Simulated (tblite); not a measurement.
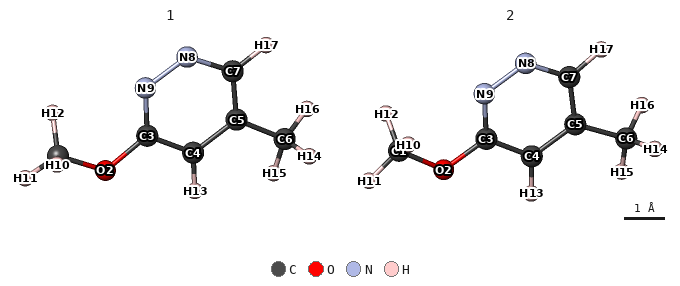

Two geometries of C6H8N2O, drawn at one scale. One is the start of a relaxation, the other its converged end. A ball-and-stick model, seen at a tilt.

Method: tblite 0.8.0, GFN2-xTB geometry optimisation, gas phase. 

Q: Which of the two is the end point?

A: Structure 2 is the relaxed one. Over 71 geometry steps the energy falls by 0.399 eV. The atom that moves furthest after the best rigid fit is H10 (0.58 Å). By element the largest moves are H 0.58 Å, C 0.20 Å, N 0.19 Å, O 0.08 Å. Near-neighbour distances that change, for instance: C7–N8 1.359 → 1.309 Å, O2–C3 1.384 → 1.338 Å, C5–C7 1.369 → 1.408 Å, C1–H10 1.120 → 1.092 Å. Among the angles between lasting bonds that change: C4–C5–C6 117.1° → 122.9°, N8–C7–H17 120.5° → 115.5°, C5–C6–H14 104.7° → 109.6°. Groups turn about C1–O2 by about 25°.
